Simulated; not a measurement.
```sh
dft run in.yaml --threads 2 --pin off --events-out ev --progress --plain --max-ram 4352MiB
```

```yaml
crystal:
  periodic: [false, false, false]
  atoms:
    - {symbol: C, position_ang: [0.214200, 0.663790, -0.935457]}
    - {symbol: C, position_ang: [-0.405635, 0.202506, 0.044127]}
    - {symbol: B, position_ang: [1.130939, -0.581769, -0.086982]}
    - {symbol: C, position_ang: [-0.184927, -0.752465, 1.028931]}
    - {symbol: H, position_ang: [0.310693, 1.314845, -1.778057]}
    - {symbol: H, position_ang: [2.068725, -0.076369, 0.460020]}
    - {symbol: H, position_ang: [1.208262, -1.554782, -0.780771]}
    - {symbol: H, position_ang: [-0.727860, -1.688587, 0.957364]}
    - {symbol: H, position_ang: [0.019896, -0.404117, 2.035371]}
basis:
  gaussian: {orbitals: def2-TZVPP}
correlation: {method: ccsd_t}
```

Work out the structure from the coordinates.

It has 9 atoms: 3 carbon, 5 hydrogen and 1 boron (C3H5B). The point group is Cs.

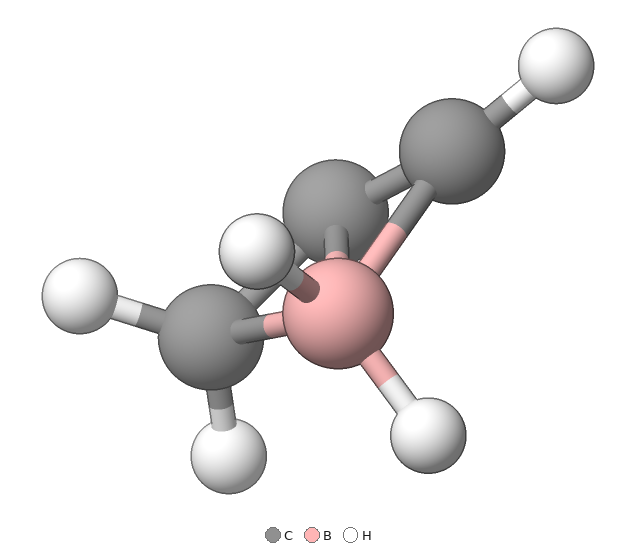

Time and hardware: a run of the CCSD(T)/def2-TZVPP calculation behind this (9 atoms in its input) took 39 s of wall time on 2 threads of Arm Neoverse V2. The host was shared, so the time is rough. The program was a development build.
